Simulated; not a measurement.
```xyz
12

N    -1.6036    0.3776    0.1876
C    -0.1838    0.4198    0.1088
O     0.1603    1.7611    0.1865
N     0.4611   -0.4788    1.0703
B     1.0920   -1.1700   -0.0007
N     0.5285   -0.2835   -0.9946
H    -2.0108    0.9494   -0.5507
H    -1.9310   -0.5802    0.0920
H     1.0577    1.8104   -0.1691
H     0.6257   -0.2463    2.0391
H     1.8141   -2.1262   -0.0623
H     0.0667   -0.4883   -1.8730
```

Level of theory: RKS PBE0-D4/cc-pVDZ.

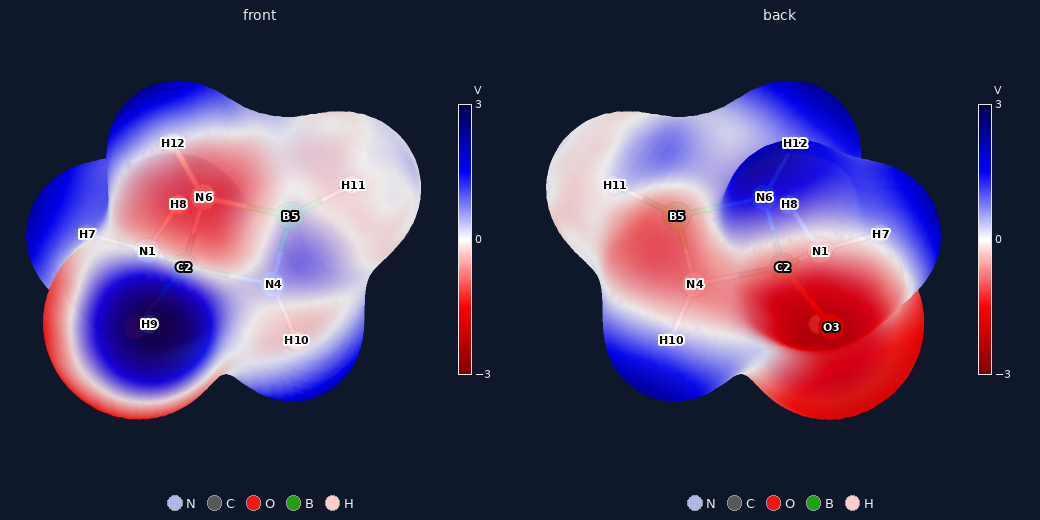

CH$_{6}$BN$_{3}$O. The electrostatic potential painted on the density surface at 0.004 e/bohr³, seen from the front and from behind; red is negative and blue positive.

Question: Where is the surface potential most negative and most positive?

Answer: The most negative region (about −2.0 V, or −46 kcal/mol for a unit charge) lies over N1, the most positive (about +2.8 V, or +65 kcal/mol for a unit charge) over H9. N1 is a likely acceptor of a hydrogen bond.

Cost: the PBE0-D4/cc-pVDZ relaxation behind this (12 atoms in its input) took 97 s on 2 threads of Intel Xeon Platinum 8259CL (Skylake/Cascade Lake), with a peak memory of 0.28 GiB. The host was shared with other jobs. The program was a development build.
